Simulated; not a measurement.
**Na4HgP2: one candidate structure**

Where does Na4HgP2 go from the start given, K2PdBr4 type (P4/mmm, No. 123)?

Computed with an electronic-structure code (DFT PBE, scalar-relativistic, plane waves, PAW, unless a step's input says otherwise).

**1. The structure to begin with**

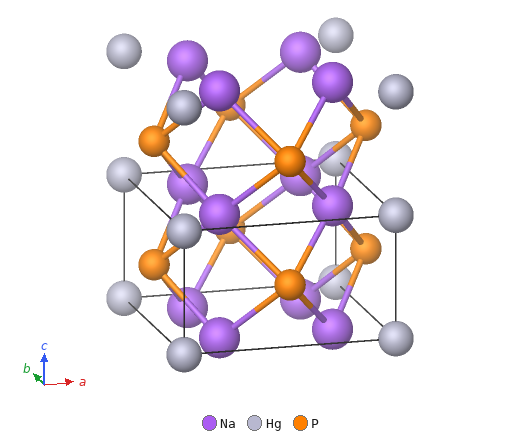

Start, viewed slightly off an axis; sodium purple, mercury light grey, phosphorus orange. 1×1×2 cells are drawn. Atoms on the faces are drawn again on the opposite ones.

As a file:

```
Na Hg P
1.0
     6.97728    0.00000    0.00000
     0.00000    6.97728    0.00000
     0.00000    0.00000    4.05791
Na Hg P
4 1 2
Direct
  0.23323 0.23323 0.00000
  0.76677 0.23323 0.00000
  0.76677 0.76677 0.00000
  0.23323 0.76677 0.00000
  0.00000 0.00000 0.00000
  0.50000 0.00000 0.50000
  0.00000 0.50000 0.50000
```

**2. Quick check of gap, pressure and forces**

input.yaml reads:

```yaml
crystal:
  lattice:
    - [6.9772768367, 0.0, 0.0]
    - [0.0, 6.9772768367, 0.0]
    - [0.0, 0.0, 4.0579141435]
  atoms:
    - { symbol: Na, position: [0.23323, 0.23323, 0.0] }
    - { symbol: Na, position: [0.76677, 0.23323, 0.0] }
    - { symbol: Na, position: [0.76677, 0.76677, 0.0] }
    - { symbol: Na, position: [0.23323, 0.76677, 0.0] }
    - { symbol: Hg, position: [0.0, 0.0, 0.0] }
    - { symbol: P, position: [0.5, 0.0, 0.5] }
    - { symbol: P, position: [0.0, 0.5, 0.5] }
basis:
  ecutwfc: 420
kpoints:
  mp_grid: { grid: [4, 4, 4] }
hamiltonian:
  xc: pbe
scf:
  occupations: { method: gaussian, width: 0.1 }
  lower_state_search: "off"
output:
  forces: true
  stress: true
  eigenvalues: true
```

The run is started by

```
dft run input.yaml --threads 1 --pin off --max-ram 2560MiB --backend cpu --events-out ev --progress --plain --runs-dir out
```

Log:

```text
Warning: RAYON_NUM_THREADS=1 ignored (pool sized by the plan → 1); use --threads N
Engine: dft, x86_64-unknown-linux-gnu
Pseudopotentials: kind: paw
Pseudopotential: Na, paw, valence charge 9, recommended cutoff 420 eV (normal), Na.paw
Pseudopotential: Hg, paw, valence charge 20, recommended cutoff 420 eV (normal), Hg.paw
Pseudopotential: P, paw, valence charge 5, recommended cutoff 420 eV (normal), P.paw
Functional definition: PBE
  parameter kappa = 0.804
  parameter beta = 0.06672455060314922
  exchange = pbe_x(kappa = kappa, mu = beta*pi^2/3)
  correlation = pbe_c(beta = beta)
Crystal: 7 atoms, lattice volume = 197.549 Å³
Basis set: ecut = 420 eV, 3865 PW (Γ), exchange–correlation on 96×96×60 points (8 copies of the dense FFT grid, shifted against one another)
Bands: 40, of which v1, the nominal top of the filled ones, is band 33 counted from 1 (32 counted from 0)
Symmetry: 16 space group operations
Space group: P4/mmm (ITA 123), of the structure as read, at distance tolerance 5.8e-5 Å
k-points: 18 of 64
Non-local potential: Na, projectors of the file, l = 0: 3, l = 1: 2, l = 2: 1
Non-local potential: Hg, projectors of the file, l = 0: 3, l = 1: 2, l = 2: 2, l = 3: 1
Non-local potential: P, projectors of the file, l = 0: 2, l = 1: 2, l = 2: 2
PAW form: soft (Blöchl's): semilocal exchange-correlation on the pseudo side does not see the compensation charge
PAW one-centre angular grid: Na, 110 points (default); XC on 64 Gauss nodes
PAW one-centre angular grid: Hg, 590 points (default); XC on 64 Gauss nodes
PAW one-centre angular grid: P, 110 points (default); XC on 64 Gauss nodes
Initial density: superposition of atomic densities (neutral atoms: chi_scale 0, normalization atom), corrected by the library's trained network
Initial wavefunctions: pseudopotential atomic-orbital guess
Functional: x = pbe(κ = 0.804, μ = 0.2195149727645171), c = pbe(β = 0.06672455060314922)
SCF iter   1: F=—  HF=-21267.075818 eV  |F-HF|=—  |Δ(HF+E_count)|=         —  Δρ=7.96e-3  dr2=2.54e-1  ethr=1.77e-3  ⟨swp⟩=7.0  Hψ=2889  notcnv=0
preconditioner: auto → LDOS  [metal: Δε(μ)=0.034 eV  Ē_g=8.008 eV  σ=0.100 eV  W_gap=0.18  n_scr=38 (ndim 8)  ℏωp=13.5 eV  f_vac=0.131  D(μ)=5.99/eV (n_scr^D=38)  β→1.0]
SCF iter   2: F=—  HF=-21267.000266 eV  |F-HF|=—  |Δ(HF+E_count)|=   7.56e-2  Δρ=3.70e-3  dr2=3.55e-2  ethr=3.85e-4  ⟨swp⟩=2.6  Hψ=1202  notcnv=0  defer=40
SCF iter   3: F=—  HF=-21266.997515 eV  |F-HF|=—  |Δ(HF+E_count)|=   2.75e-3  Δρ=1.16e-3  dr2=2.67e-3  ethr=5.38e-5  ⟨swp⟩=2.6  Hψ=1276  notcnv=0  defer=40
SCF iter   4: F=—  HF=-21266.997580 eV  |F-HF|=—  |Δ(HF+E_count)|=   6.57e-5  Δρ=6.22e-4  dr2=7.37e-4  ethr=4.05e-6  ⟨swp⟩=2.0  Hψ=1257  notcnv=0  defer=40
SCF iter   5: F=—  HF=-21266.997451 eV  |F-HF|=—  |Δ(HF+E_count)|=   1.29e-4  Δρ=1.72e-4  dr2=7.40e-5  ethr=1.12e-6  ⟨swp⟩=2.0  Hψ=1199  notcnv=0  defer=40
SCF iter   6: F=—  HF=-21266.997451 eV  |F-HF|=—  |Δ(HF+E_count)|=   1.49e-7  Δρ=4.22e-5  dr2=5.19e-6  ethr=1.12e-7  ⟨swp⟩=2.6  Hψ=1205  notcnv=0  defer=40
SCF iter   7: F=—  HF=-21266.997453 eV  |F-HF|=—  |Δ(HF+E_count)|=   1.54e-6  Δρ=1.04e-5  dr2=2.54e-7  ethr=7.86e-9  ⟨swp⟩=2.0  Hψ=916  notcnv=0  defer=40
SCF iter   8: F=-21266.997453 eV  HF=-21266.997453 eV  |F-HF|=4.91e-9  |Δ(HF+E_count)|=   2.60e-7  Δρ=3.08e-6  dr2=1.73e-8  ethr=1.52e-10  ⟨swp⟩=11.8  Hψ=3147  notcnv=0
SCF 1 converged in 8 iterations: F = -21266.997453 eV  dr2 = 1.73e-8
SCF converged after 8 iterations
Free energy (F): -21266.997453 eV
Harris-Foulkes:  -21266.997453 eV  (|F-HF|=4.91e-9)
Internal energy: -21266.969429 eV  (E = F + TS)
E sigma→0 (E₀):  -21266.983441 eV
Entropy (-TS):   -0.028024 eV (-4.003 meV/atom)
Fermi energy:    3.335597 eV
--- Per-component energies (eV) ---
  E_band       = -1509.484634
  E_kinetic    = 1228.906798
  E_local      = -11170.790569  (includes V_loc(G=0)·N_el)
  E_nonlocal   = 601.744178
  E_hartree    = 4516.687463
  E_xc         = -497.521736
  E_vxc        = -581.705809  (∫ρ·V_xc dr)
  E_paw        = -12138.041140  (= ΣΔE_a)
  E_vpaw       = -621.022608  (= ΣTr[D̂ρ^β])
  E_aug_tail   = 0.000819  (compensation charges beyond the density's cutoff)
  E_ewald      = -3807.955241
  E_smearing   = -0.028024  (= −TS)
  E_closure    = -0.000000  (closes the sum)
  Σ components = -21266.997453   (vs F -21266.997453, Δ=0.00e0)
--- Forces (eV/Å), atoms counted from 1 ---
  atom   1  Na     2.50762229     2.50762229     0.00000000
  atom   2  Na    -2.50762229     2.50762229     0.00000000
  atom   3  Na    -2.50762229    -2.50762229     0.00000000
  atom   4  Na     2.50762229    -2.50762229     0.00000000
  atom   5  Hg    -0.00000000    -0.00000000     0.00000000
  atom   6  P     -0.00000000    -0.00000000     0.00000000
  atom   7  P      0.00000000     0.00000000     0.00000000
  max |Σ_I F_I| component: 8.88e-16 eV/Å
--- Stress (GPa, compression-positive) ---
       10.428987       0.000000       0.000000
        0.000000      10.428987       0.000000
        0.000000       0.000000      -6.710937
  P = ⅓ Tr σ = 4.7157 GPa (47.157 kbar)
--- Band table (eV; the first three rows and the last of 18) ---
  k-point 0: bands = ["-112.2415", "-60.8158", "-60.8158", "-60.5523", "-48.6209", "-48.6158", "-48.6149", "-48.6149", "-20.7756", "-20.7198", "-20.7023", "-20.7023", "-20.5076", "-20.4783", "-20.4747", "-20.4747", "-20.4712", "-20.4712", "-20.4676", "-20.4459", "-5.2068", "-5.0010", "-4.4801", "-4.3927", "-4.1375", "-4.1115", "-4.1115", "-1.2415", "1.6857", "1.6857", "2.9987", "2.9987", "4.0378", "4.2001", "4.9592", "7.3707", "7.3707", "7.7732", "8.7374", "8.8088"]
  k-point 1: bands = ["-112.2415", "-60.8157", "-60.8157", "-60.5525", "-48.6208", "-48.6157", "-48.6148", "-48.6148", "-20.7750", "-20.7195", "-20.7019", "-20.7019", "-20.5067", "-20.4828", "-20.4786", "-20.4786", "-20.4711", "-20.4708", "-20.4708", "-20.4456", "-4.9713", "-4.8271", "-4.4751", "-4.4117", "-4.1635", "-4.1635", "-4.0561", "-0.9794", "2.1493", "2.1493", "2.6681", "2.9084", "3.2451", "3.2451", "5.6128", "6.1008", "6.5297", "6.5297", "8.2046", "9.1106"]
  k-point 2: bands = ["-112.2415", "-60.8157", "-60.8157", "-60.5527", "-48.6207", "-48.6156", "-48.6147", "-48.6147", "-20.7744", "-20.7193", "-20.7015", "-20.7015", "-20.5058", "-20.4872", "-20.4825", "-20.4825", "-20.4746", "-20.4703", "-20.4703", "-20.4453", "-4.6860", "-4.5434", "-4.5237", "-4.4700", "-4.2135", "-4.2135", "-3.9933", "-0.7254", "2.0065", "2.1157", "2.8473", "2.8473", "3.5654", "3.5654", "4.0515", "5.3454", "5.3454", "7.3940", "7.4040", "8.2058"]
  k-point 17: bands = ["-112.2415", "-60.8157", "-60.8157", "-60.5527", "-48.6201", "-48.6162", "-48.6147", "-48.6147", "-20.7650", "-20.7289", "-20.7002", "-20.7002", "-20.4942", "-20.4846", "-20.4828", "-20.4828", "-20.4767", "-20.4727", "-20.4727", "-20.4551", "-4.6946", "-4.6946", "-4.5186", "-4.4723", "-4.1031", "-4.1031", "-3.9860", "-0.4813", "1.5448", "1.5448", "1.8726", "2.6762", "3.5463", "3.7360", "5.7807", "6.1367", "7.1509", "7.1509", "8.3758", "8.3758"]
```

Wall time 15 s (1 thread of Intel Xeon at 2.70GHz, shared host); peak memory 0.48 GiB.

The probe gives pressure 4.7 GPa, largest force 3.55 eV/Å, gap on this mesh none (metal). Stress or forces are large, so a loose relaxation on a coarse mesh comes first.

(Part 1 of 4 ends here.)
